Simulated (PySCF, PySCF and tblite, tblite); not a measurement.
# C5H7FO2: telling isomers apart by computed NMR

Can the signals of one isomer of C5H7FO2 be assigned among several candidates?

Programs: PySCF 2.14.0 with density-fitted response routines of our own, and tblite 0.8.0. All values are computed, except where a source is named. Atoms count from 0 throughout.

## (1) The molecule as given

15 atoms, charge 0, multiplicity 1; geometry from: MMFF94s geometry. This is the first candidate.

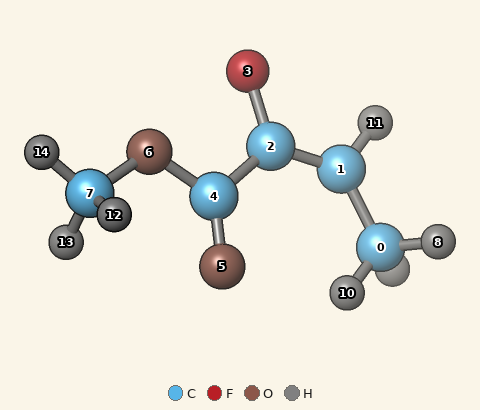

The starting geometry (carbon blue, fluorine red, oxygen brown, hydrogen grey), atoms numbered.

## (2) GFN2-xTB relaxation, isomer A, conformer 1

The job: settings as JSON, then the geometry in Å.

```
{"job": {"xc": "GFN2-xTB", "basis": "xTB", "kind": "relax"}, "charge": 0, "multiplicity": 1}
C     -2.429800     0.667800     0.457800
C     -1.780100    -0.657600     0.342000
C     -0.491500    -0.950600     0.052100
F     -0.139000    -2.243700     0.006400
C      0.592300     0.010400    -0.255500
O      0.486500     1.227800    -0.292400
O      1.733700    -0.683400    -0.518500
C      2.866300     0.135900    -0.824300
H     -2.840800     0.793800     1.468000
H     -3.274700     0.722400    -0.246200
H     -1.781800     1.513600     0.257800
H     -2.430000    -1.514700     0.550800
H      3.097800     0.790200     0.022100
H      2.674900     0.713300    -1.738100
H      3.711700    -0.517000    -1.009800
```

Launch:

```sh
$ OMP_NUM_THREADS=1 python ens_run.py task.json out
```

One launch serves the whole session.

Standard output:

```text
step      E/eV     max force
  0    -737.87442    1.537
  1    -737.91870    1.181
  2    -737.93642    0.289
  3    -737.94206    0.251
  4    -737.94858    0.204
  5    -737.95194    0.132
  6    -737.95413    0.085
  7    -737.95507    0.080
  8    -737.95596    0.075
  9    -737.95678    0.085
 10    -737.95751    0.066
 11    -737.95817    0.081
 12    -737.95893    0.103
 13    -737.95979    0.105
 14    -737.96055    0.079
 15    -737.96099    0.041
 16    -737.96122    0.033
 17    -737.96122    0.033
 18    -737.96131    0.029
 19    -737.96148    0.035
 20    -737.96153    0.041
 21    -737.96159    0.033
 22    -737.96169    0.020
 23    -737.96176    0.029
 24    -737.96191    0.037
 25    -737.96203    0.035
 26    -737.96215    0.027
 27    -737.96227    0.032
 28    -737.96241    0.036
 29    -737.96253    0.027
 30    -737.96260    0.027
 31    -737.96266    0.023
 32    -737.96271    0.020
 33    -737.96277    0.018
 34    -737.96280    0.016
 35    -737.96282    0.010
 36    -737.96283    0.009
 37    -737.96284    0.009
 38    -737.96285    0.010
 39    -737.96286    0.009
 40    -737.96286    0.005
 41    -737.96287    0.005
 42    -737.96287    0.005
 43    -737.96287    0.005
 44    -737.96287    0.004
 45    -737.96288    0.003
```

Gain 0.088 eV; displacement 0.05 Å root mean square.

## (3) Shieldings, isomer A, conformer 1: B97-2/pcSseg-1 in acetone

The job: settings as JSON, then the geometry in Å.

```
{"job": {"xc": "B97-2", "basis": "pcSseg-1", "solvent": "acetone", "kind": "nmr", "pop": true}, "charge": 0, "multiplicity": 1}
C     -2.393979     0.671542     0.448093
C     -1.786621    -0.677216     0.353013
C     -0.518727    -0.955394     0.051211
F     -0.136733    -2.255293     0.010092
C      0.577810    -0.008395    -0.258343
O      0.469499     1.194589    -0.281667
O      1.715669    -0.655671    -0.511436
C      2.837861     0.153546    -0.821168
H     -2.799124     0.816953     1.449108
H     -3.225608     0.744964    -0.252089
H     -1.668887     1.448515     0.233730
H     -2.439903    -1.519188     0.548974
H      3.060461     0.826392     0.009674
H      2.638784     0.752096    -1.712621
H      3.665085    -0.529451    -0.994294
```

Standard output:

```text
coarse grid: 13032 points
cycle   1  E = -444.5850475189  dE =  1.233e+00  |g| = 9.954e-01  |ddm| = 3.466e+00
cycle   2  E = -444.2023206599  dE =  3.827e-01  |g| = 1.747e+00  |ddm| = 1.898e+00
cycle   3  E = -444.7508047933  dE = -5.485e-01  |g| = 2.483e-01  |ddm| = 1.360e+00
cycle   4  E = -444.7608399814  dE = -1.004e-02  |g| = 9.980e-02  |ddm| = 2.188e-01
cycle   5  E = -444.7624528279  dE = -1.613e-03  |g| = 2.120e-02  |ddm| = 6.336e-02
cycle   6  E = -444.7625511438  dE = -9.832e-05  |g| = 4.523e-03  |ddm| = 1.817e-02
cycle   7  E = -444.7625548858  dE = -3.742e-06  |g| = 1.536e-03  |ddm| = 3.533e-03
final grid: 127664 points
cycle   8  E = -444.8313658688  dE = -5.775e-05  |g| = 9.816e-03  |ddm| = 3.555e-02
cycle   9  E = -444.8313479824  dE =  1.789e-05  |g| = 1.435e-02  |ddm| = 1.650e-02
cycle  10  E = -444.8313803025  dE = -3.232e-05  |g| = 1.103e-03  |ddm| = 1.057e-02
cycle  11  E = -444.8313805336  dE = -2.311e-07  |g| = 3.950e-04  |ddm| = 9.489e-04
cycle  12  E = -444.8313805586  dE = -2.496e-08  |g| = 1.566e-04  |ddm| = 3.143e-04
cycle  13  E = -444.8313805632  dE = -4.656e-09  |g| = 3.435e-05  |ddm| = 1.216e-04
cycle  14  E = -444.8313805635  dE = -2.385e-10  |g| = 1.172e-05  |ddm| = 2.945e-05
converged SCF energy = -444.8313805635

GIAO shielding tensors (ppm)
atom      isotropic    diamagn.    paramagn.     s11        s22        s33       span
  0 C      171.306     249.404     -78.098    154.632    177.056    182.229     27.597
  1 C       52.223     259.401    -207.178    -44.101     45.254    155.516    199.617
  2 C       33.397     251.265    -217.868    -53.085     76.076     77.201    130.287
  3 F      309.965     476.607    -166.643    248.245    333.627    348.022     99.777
  4 C       18.431     253.942    -235.510    -67.920     50.562     72.653    140.572
  5 O      -54.003     406.045    -460.048   -281.938   -192.125    312.053    593.990
  6 O      140.141     400.025    -259.884    -47.360    218.821    248.962    296.322
  7 C      132.391     243.083    -110.692    102.151    117.865    177.158     75.008
  8 H       29.806      27.947       1.859     25.833     27.280     36.305     10.472
  9 H       29.808      27.622       2.185     25.831     27.285     36.307     10.476
 10 H       28.105      31.770      -3.665     21.685     28.728     33.902     12.217
 11 H       25.060      30.081      -5.021     22.677     24.013     28.490      5.813
 12 H       27.687      28.502      -0.815     24.039     25.512     33.511      9.472
 13 H       27.692      28.236      -0.545     24.041     25.510     33.523      9.483
 14 H       27.633      26.898       0.735     23.756     26.146     32.998      9.242
```

It took 21 s on 1 thread of Arm Neoverse V1, shared host.

Key values: HOMO -7.35 eV, LUMO -1.40 eV; dipole 0.42 D.

## (4) Single-point energy, isomer A, conformer 1: PBE0/def2-SVP in acetone

Changed since step 3:

```diff
@@ -1,2 +1,2 @@
-{"job": {"xc": "B97-2", "basis": "pcSseg-1", "solvent": "acetone", "kind": "nmr", "pop": true}, "charge": 0, "multiplicity": 1}
+{"job": {"xc": "PBE0", "basis": "def2-SVP", "solvent": "acetone", "kind": "sp"}, "charge": 0, "multiplicity": 1}
 C     -2.393979     0.671542     0.448093
```

Standard output:

```text
coarse grid: 13032 points
cycle   1  E = -443.9662981182  dE =  1.210e+00  |g| = 9.467e-01  |ddm| = 4.129e+00
cycle   2  E = -443.6319976886  dE =  3.343e-01  |g| = 1.632e+00  |ddm| = 2.187e+00
cycle   3  E = -444.1258981623  dE = -4.939e-01  |g| = 2.210e-01  |ddm| = 1.506e+00
cycle   4  E = -444.1340395816  dE = -8.141e-03  |g| = 8.802e-02  |ddm| = 2.426e-01
cycle   5  E = -444.1353952382  dE = -1.356e-03  |g| = 1.694e-02  |ddm| = 7.009e-02
cycle   6  E = -444.1354604682  dE = -6.523e-05  |g| = 3.856e-03  |ddm| = 1.827e-02
cycle   7  E = -444.1354632648  dE = -2.797e-06  |g| = 1.292e-03  |ddm| = 3.773e-03
final grid: 127664 points
cycle   8  E = -444.2089655251  dE = -2.164e-05  |g| = 1.187e-02  |ddm| = 2.903e-02
cycle   9  E = -444.2089336564  dE =  3.187e-05  |g| = 1.775e-02  |ddm| = 2.320e-02
cycle  10  E = -444.2089933516  dE = -5.970e-05  |g| = 1.870e-03  |ddm| = 1.434e-02
cycle  11  E = -444.2089940176  dE = -6.660e-07  |g| = 4.000e-04  |ddm| = 1.606e-03
cycle  12  E = -444.2089940464  dE = -2.884e-08  |g| = 1.145e-04  |ddm| = 4.071e-04
cycle  13  E = -444.2089940490  dE = -2.572e-09  |g| = 2.177e-05  |ddm| = 1.029e-04
cycle  14  E = -444.2089940491  dE = -1.140e-10  |g| = 5.410e-06  |ddm| = 2.890e-05
converged SCF energy = -444.2089940491
```

It took 7.9 s on 1 thread of Arm Neoverse V1, shared host.

This run: HOMO -7.49 eV, LUMO -1.22 eV; dipole 0.35 D.

## (5) Couplings, isomer A, conformer 1: B3LYP/pcJ-1+6-31G*

Changed since step 4:

```diff
@@ -1,2 +1,2 @@
-{"job": {"xc": "PBE0", "basis": "def2-SVP", "solvent": "acetone", "kind": "sp"}, "charge": 0, "multiplicity": 1}
+{"job": {"xc": "B3LYP", "basis": {"default": "6-31G*", "H": "pcJ-1", "F": "pcJ-1"}, "nuclei": ["H", "F", "P", "Si", "B"], "kind": "j"}, "charge": 0, "multiplicity": 1}
 C     -2.393979     0.671542     0.448093
```

Standard output:

```text
coarse grid: 13032 points
cycle   1  E = -444.8737228117  dE =  1.250e+00  |g| = 1.037e+00  |ddm| = 3.573e+00
cycle   2  E = -444.3298737228  dE =  5.438e-01  |g| = 1.977e+00  |ddm| = 2.205e+00
cycle   3  E = -445.0494748246  dE = -7.196e-01  |g| = 3.599e-01  |ddm| = 1.671e+00
cycle   4  E = -445.0730252818  dE = -2.355e-02  |g| = 1.216e-01  |ddm| = 3.509e-01
cycle   5  E = -445.0755117449  dE = -2.486e-03  |g| = 3.045e-02  |ddm| = 9.445e-02
cycle   6  E = -445.0757319140  dE = -2.202e-04  |g| = 5.616e-03  |ddm| = 3.032e-02
cycle   7  E = -445.0757383647  dE = -6.451e-06  |g| = 1.569e-03  |ddm| = 5.052e-03
final grid: 127664 points
cycle   8  E = -445.0262477307  dE = -6.365e-05  |g| = 8.037e-03  |ddm| = 2.173e-02
cycle   9  E = -445.0262336237  dE =  1.411e-05  |g| = 1.200e-02  |ddm| = 1.369e-02
cycle  10  E = -445.0262605681  dE = -2.694e-05  |g| = 2.223e-03  |ddm| = 8.839e-03
cycle  11  E = -445.0262614662  dE = -8.981e-07  |g| = 5.113e-04  |ddm| = 1.790e-03
cycle  12  E = -445.0262615057  dE = -3.948e-08  |g| = 2.217e-04  |ddm| = 5.213e-04
cycle  13  E = -445.0262615144  dE = -8.665e-09  |g| = 4.383e-05  |ddm| = 1.692e-04
cycle  14  E = -445.0262615148  dE = -4.142e-10  |g| = 1.588e-05  |ddm| = 4.672e-05
converged SCF energy = -445.0262615148

Indirect spin-spin couplings (Hz)
  i      j    bonds     total        FC       PSO       DSO        SD
  3 F    8 H    4      7.321     7.368     0.969    -1.118     0.101
  3 F    9 H    4      7.256     7.312     0.967    -1.119     0.096
  3 F   10 H    4     -4.229    -1.895    -0.962    -1.211    -0.162
  3 F   11 H    3     17.689    22.157    -3.544     0.171    -1.095
  3 F   12 H    5     -0.244    -0.126     0.899    -1.008    -0.009
  3 F   13 H    5     -0.248    -0.129     0.897    -1.006    -0.009
  3 F   14 H    5     -0.362    -0.268     0.457    -0.596     0.046
  8 H    9 H    2    -22.408   -22.013     2.206    -2.601         -
  8 H   10 H    2    -14.218   -13.744     2.048    -2.522         -
  8 H   11 H    3      5.787     5.933     0.471    -0.617         -
  8 H   12 H    7      0.167     0.333     0.324    -0.491         -
  8 H   13 H    7      0.159     0.399     0.510    -0.750         -
  8 H   14 H    7     -0.270     0.002     0.579    -0.850         -
  9 H   10 H    2    -14.153   -13.677     2.049    -2.525         -
  9 H   11 H    3      5.844     5.986     0.465    -0.608         -
  9 H   12 H    7      0.155     0.394     0.510    -0.750         -
  9 H   13 H    7      0.164     0.331     0.327    -0.495         -
  9 H   14 H    7     -0.270     0.001     0.580    -0.851         -
 10 H   11 H    3     14.543    15.521     1.784    -2.762         -
 10 H   14 H    7     -0.296    -0.003     0.585    -0.879         -
 11 H   12 H    6     -0.588    -0.252     0.704    -1.041         -
 11 H   13 H    6     -0.589    -0.253     0.704    -1.041         -
 11 H   14 H    6     -0.245     0.064     0.711    -1.020         -
 12 H   13 H    2    -13.401   -12.937     1.824    -2.288         -
 12 H   14 H    2    -10.975   -10.330     2.026    -2.671         -
 13 H   14 H    2    -10.978   -10.333     2.026    -2.671         -
```

Run time: 29 s. Hardware: 1 thread of Arm Neoverse V1, shared host.

In short: HOMO -7.14 eV, LUMO -1.25 eV; dipole 0.34 D.

## (6) Boltzmann average, isomer A: properties at B97-2/pcSseg-1 in acetone

The job: settings as JSON, then the geometry in Å.

```
{"job": {"study": "conf", "smiles": "C/C=C(/F)C(=O)OC", "search": {"seed": 1233, "n_embed": 90, "ff_keep": 18, "window": 2.5, "nmax": 4, "temps": [250, 298.15, 350], "t_ref": 298.15, "order": 0.001}, "level": {"nmr": {"xc": "B97-2", "basis": "pcSseg-1", "solvent": "acetone"}, "sp": {"xc": "PBE0", "basis": "def2-SVP", "solvent": "acetone"}, "j": {"xc": "B3LYP", "basis": {"default": "6-31G*", "H": "pcJ-1", "F": "pcJ-1"}, "nuclei": ["H", "F", "P", "Si", "B"]}}, "kind": "conf"}, "charge": 0, "multiplicity": 1}
C     -2.393979     0.671542     0.448093
C     -1.786621    -0.677216     0.353013
C     -0.518727    -0.955394     0.051211
F     -0.136733    -2.255293     0.010092
C      0.577810    -0.008395    -0.258343
O      0.469499     1.194589    -0.281667
O      1.715669    -0.655671    -0.511436
C      2.837861     0.153546    -0.821168
H     -2.799124     0.816953     1.449108
H     -3.225608     0.744964    -0.252089
H     -1.668887     1.448515     0.233730
H     -2.439903    -1.519188     0.548974
H      3.060461     0.826392     0.009674
H      2.638784     0.752096    -1.712621
H      3.665085    -0.529451    -0.994294
```

Standard output:

```text
conformer  sym    E(xTB)   E(DFT)   G(298.15 K)  weight  dipole/D
    1     Cs      0.000    0.000    0.000   1.0000    0.348

mean shielding (ppm) by class
class atoms           250 K   298.15 K      350 K
  0 C  0            171.306    171.306    171.306
  1 C  1             52.223     52.223     52.223
  2 C  2             33.397     33.397     33.397
  3 F  3            309.965    309.965    309.965
  4 C  4             18.431     18.431     18.431
  5 O  5            -54.003    -54.003    -54.003
  6 O  6            140.141    140.141    140.141
  7 C  7            132.391    132.391    132.391
  8 H  8,9,10         29.24      29.24      29.24
  9 H  11             25.06      25.06      25.06
 10 H  12,13,14      27.671     27.671     27.671
```

The search (ETKDG and KDG, MMFF94s, GFN2-xTB) embedded 90 structures, kept 2 distinct ones after the force field and 2 after xTB; 1 was carried on (window 2.5 kcal/mol at the search's own energies). Energies: PBE0/def2-SVP in acetone with D3(BJ).

The conformers at 298 K:

```tsv
no.	group	mirror pair	ΔE xTB	ΔE DFT	ΔG	weight (%)	μ (D)	F3–C2–C4–O6 (°)	O5–C4–O6–C7 (°)	A, B, C (GHz)
1	Cs	no	0.00	0.00	0.00	100.0	0.35	0	0	3.51, 1.49, 1.06
```

Energies in kcal/mol. ΔG holds xTB vibrations and rotation, symmetry numbers and mirror pairs.

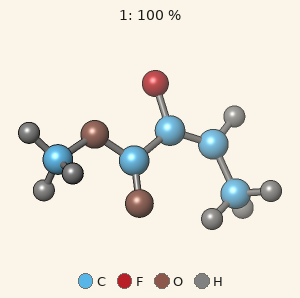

The one conformer.

Shifts against references run at the same level ($^{1}$H TMS 31.80, $^{13}$C TMS 187.1 ppm of shielding), by class of atoms, at 298 K:

```tsv
atoms	environment	average
C4	ester carbonyl carbon	168.6
C2	α carbon of a C=C–C=O unit	153.7
C1	β carbon of a C=C–C=O unit	134.8
C7	methyl carbon bonded to O	54.7
C0	allylic methyl carbon	15.8
H11	hydrogen on a β carbon of a C=C–C=O unit	6.74
H12, H13, H14	hydrogen on a methyl carbon bonded to O	4.13
H8, H9, H10	hydrogen on an allylic methyl carbon	2.56
F3	vinylic fluorine	310.0 (σ)
O5	ester carbonyl oxygen	-54.0 (σ)
O6	ester alkoxy oxygen	140.1 (σ)
```

Couplings (Hz, B3LYP/pcJ-1+6-31G*; one pair named for each class), from conformers that hold 100 % of the weight:

```tsv
pair	bonds	average
H8–H9	2	-16.9
H12–H13	2	-11.8
F3–H11	3	17.7
H8–H11	3	8.7
F3–H8	4	3.5
```

Effective distances for nuclear Overhauser effects, ⟨r⁻⁶⟩^(−1/6) over all pairs of two classes (Å): H8···H11 2.64.

## (7) GFN2-xTB relaxation, isomer B, conformer 1

The job: settings as JSON, then the geometry in Å.

```
{"job": {"xc": "GFN2-xTB", "basis": "xTB", "kind": "relax"}, "charge": 0, "multiplicity": 1}
C      2.986400     0.129900    -0.341200
C      1.647800    -0.148800     0.272200
C      0.486100     0.130600    -0.287800
F      0.422200     0.727000    -1.515300
C     -0.823700    -0.166600     0.365100
O     -0.951400    -0.691800     1.451600
O     -1.835100     0.238400    -0.456700
C     -3.130500    -0.003800     0.085400
H      3.561100     0.797100     0.306900
H      2.880800     0.605100    -1.318200
H      3.537000    -0.799800    -0.464900
H      1.662800    -0.628200     1.263900
H     -3.282200     0.544000     1.026400
H     -3.869200     0.347100    -0.646900
H     -3.296700    -1.072100     0.237400
```

Standard output:

```text
step      E/eV     max force
  0    -737.89065    1.472
  1    -737.94304    1.069
  2    -737.96182    0.309
  3    -737.96634    0.195
  4    -737.96904    0.206
  5    -737.97064    0.107
  6    -737.97167    0.079
  7    -737.97230    0.050
  8    -737.97270    0.055
  9    -737.97297    0.040
 10    -737.97297    0.040
 11    -737.97305    0.035
 12    -737.97318    0.036
 13    -737.97324    0.029
 14    -737.97335    0.041
 15    -737.97347    0.030
 16    -737.97354    0.021
 17    -737.97360    0.021
 18    -737.97366    0.030
 19    -737.97370    0.026
 20    -737.97374    0.014
 21    -737.97377    0.015
 22    -737.97380    0.017
 23    -737.97385    0.018
 24    -737.97390    0.020
 25    -737.97397    0.019
 26    -737.97403    0.025
 27    -737.97410    0.028
 28    -737.97416    0.025
 29    -737.97421    0.017
 30    -737.97424    0.012
 31    -737.97426    0.010
 32    -737.97428    0.009
 33    -737.97428    0.006
 34    -737.97429    0.006
 35    -737.97429    0.006
 36    -737.97430    0.008
 37    -737.97430    0.007
 38    -737.97431    0.006
 39    -737.97431    0.005
 40    -737.97432    0.005
 41    -737.97432    0.003
```

Relaxing gained 0.084 eV and moved the atoms by 0.03 Å on average (rms).

**GFN2-xTB relaxation, isomer B, conformer 2**

The job: settings as JSON, then the geometry in Å.

```
{"job": {"xc": "GFN2-xTB", "basis": "xTB", "kind": "relax"}, "charge": 0, "multiplicity": 1}
C     -2.800300     0.474700    -0.009600
C     -1.322700     0.415500     0.009900
C     -0.610200    -0.734800    -0.052600
F     -1.271100    -1.903200    -0.173600
C      0.860000    -0.854900    -0.024800
O      1.445400    -1.922900    -0.107100
O      1.454400     0.368800     0.074900
C      2.886800     0.319100     0.111000
H     -3.172700     0.940500     0.911300
H     -3.275700    -0.511200    -0.093800
H     -3.140700     1.083300    -0.859200
H     -0.802500     1.358400     0.109100
H      3.249300     1.339400     0.207100
H      3.231200    -0.258900     0.970200
H      3.264300    -0.105900    -0.820900
```

Standard output:

```text
step      E/eV     max force
  0    -737.82752    1.554
  1    -737.85938    1.562
  2    -737.88215    0.395
  3    -737.88719    0.354
  4    -737.89180    0.197
  5    -737.89492    0.142
  6    -737.89711    0.140
  7    -737.89804    0.085
  8    -737.89843    0.044
  9    -737.89865    0.033
 10    -737.89865    0.033
 11    -737.89874    0.026
 12    -737.89887    0.029
 13    -737.89893    0.028
 14    -737.89906    0.053
 15    -737.89916    0.042
 16    -737.89922    0.024
 17    -737.89929    0.026
 18    -737.89939    0.039
 19    -737.89946    0.028
 20    -737.89950    0.014
 21    -737.89954    0.017
 22    -737.89958    0.026
 23    -737.89962    0.028
 24    -737.89965    0.019
 25    -737.89968    0.017
 26    -737.89972    0.026
 27    -737.89977    0.027
 28    -737.89982    0.019
 29    -737.89986    0.017
 30    -737.89990    0.017
 31    -737.89993    0.019
 32    -737.89996    0.018
 33    -737.89999    0.013
 34    -737.90000    0.008
 35    -737.90001    0.007
 36    -737.90002    0.006
 37    -737.90003    0.005
 38    -737.90003    0.002
```

Hardware: 1 thread of Arm Neoverse V1, shared host.

Gain 0.073 eV; displacement 0.03 Å root mean square.

(Part 1 of 4 ends here.)
